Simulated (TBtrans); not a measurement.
# Alkanedithiol-6 between adatoms on two Au(111) faces, 3 x 3 cell: one junction, two ways to compute it

The conductance of alkanedithiol-6 between adatoms on two Au(111) faces, 3 x 3 cell, counted for one cell of the surface net, at zero bias, for electrons of each energy, on one geometry (PBE, SIESTA), by DZP basis; SZP basis. SZ, SZP and DZP are atomic-orbital bases of growing size. The atoms stand where they were built, without relaxation. Spin–orbit coupling is left out. Both spins are treated alike.

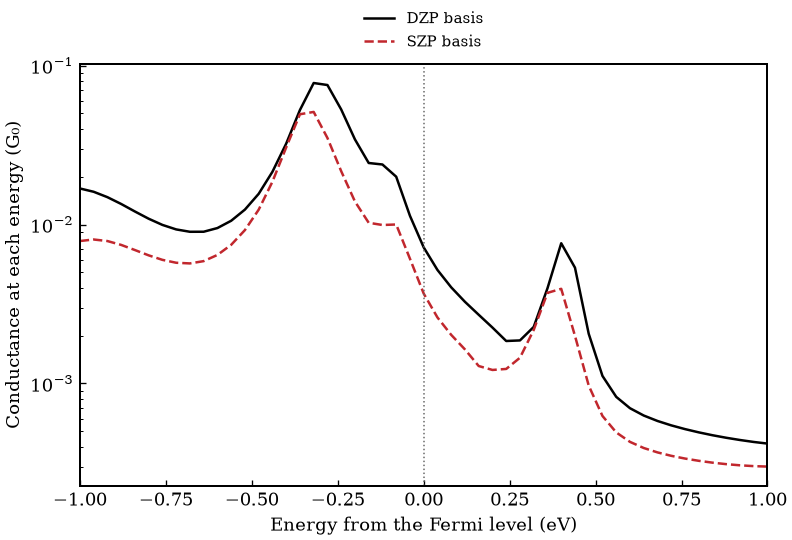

```
      run  conductance at the Fermi level (G₀ = 2e²/h)
DZP basis                                      0.00718
SZP basis                                      0.00368
```

At the Fermi level the largest conductance, 0.00718 G₀ (DZP basis), is 2.0 times the smallest, 0.00368 G₀ (SZP basis). Elsewhere in the window they part by up to a factor of 2.7. Peaks and dips narrower than the step between energies can be missed or misdrawn.

Wall times in the study that this comes from, which may hold more runs than are used here (TBtrans, transmission, PBE, H6Au37C3S, 94 atoms, k-mesh 4×4×2, transverse mesh 4×4), all on 4 MPI ranks of Intel Xeon Platinum 8259CL at 2.50GHz (Skylake/Cascade Lake), shared host:

| basis | wall time |
| --- | --- |
| DZP | 32 min |
| SZP | 11 min |

Each time is that of one step. Some steps read the files of earlier runs, which need not all be listed here.
